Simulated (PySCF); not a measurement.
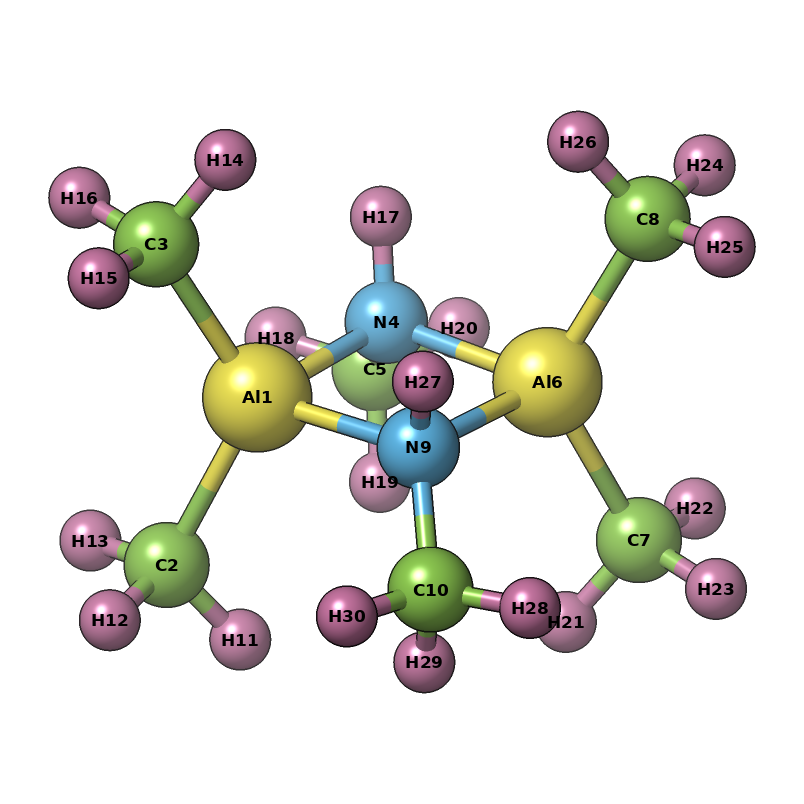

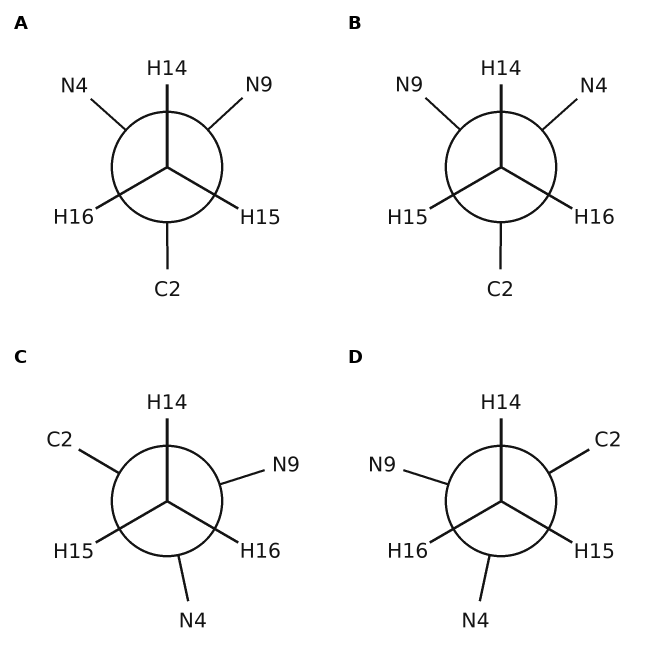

Atoms fade into the background with distance from the viewer. Bonds that would overlap in a projection are set slightly apart. The geometry was computed by an optimisation with PBE0-D3(BJ)/def2-SVP. No frequency run is at hand to confirm it as a minimum.

Which Newman projection shows the view along C3–Al1, with C3 in front?

A. The torsion angle H14–C3–Al1–N4 is −48°, synclinal (gauche).

Cost: the PBE0-D3(BJ)/def2-SVP geometry optimisation behind this (30 atoms in its input) took 11 min on 2 threads of AMD EPYC 7R43, with a peak memory of 1.5 GiB. The host was shared, so the time is rough.
